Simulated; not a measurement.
CmSe (space group P6_3/mmc, No. 194): the end point of a relaxation at fixed volume with DFT PBEsol, scalar-relativistic, plane waves, PAW; the starting structure was generated, so it need not be a known form of this composition.

```
CELL_PARAMETERS angstrom
4.90101 0.00000 0.00000
-2.45051 4.24440 0.00000
0.00000 0.00000 5.72805
ATOMIC_POSITIONS crystal
Cm 0.66667 0.33333 0.75000
Cm 0.33333 0.66667 0.25000
Se 0.66667 0.33333 0.25000
Se 0.33333 0.66667 0.75000
```

Bonds are taken as Cm–Se below 3.2 Å; no other contact counts. The graph is simplified in the usual way: terminal and isolated atoms are pruned, two-connected atoms become edges.

What net does this leave?

The result is a uninodal 5-connected, three-periodic net: Cm and Se are 5-connected nodes. It is the bnn net, known from eclipsed honeycomb layers linked along c. It is a single net, without interpenetration.

```tsv
node	links	point symbol	coordination sequence
Cm and Se	5	4^6.6^4	5 14 29 50 77 110
```

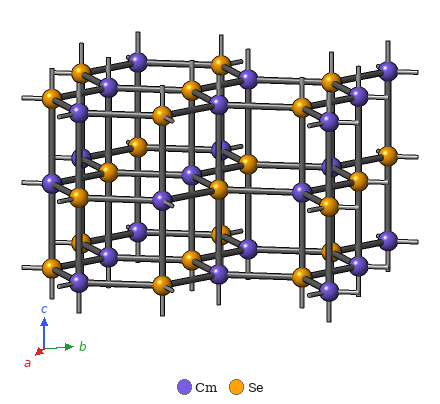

Nodes are coloured by element. Edges to nodes outside the piece are drawn as stubs.

The PBEsol fixed-volume relaxation behind this (4 atoms in its input) took 1.7 min on 4 threads (processor not recorded). The program was a development build.
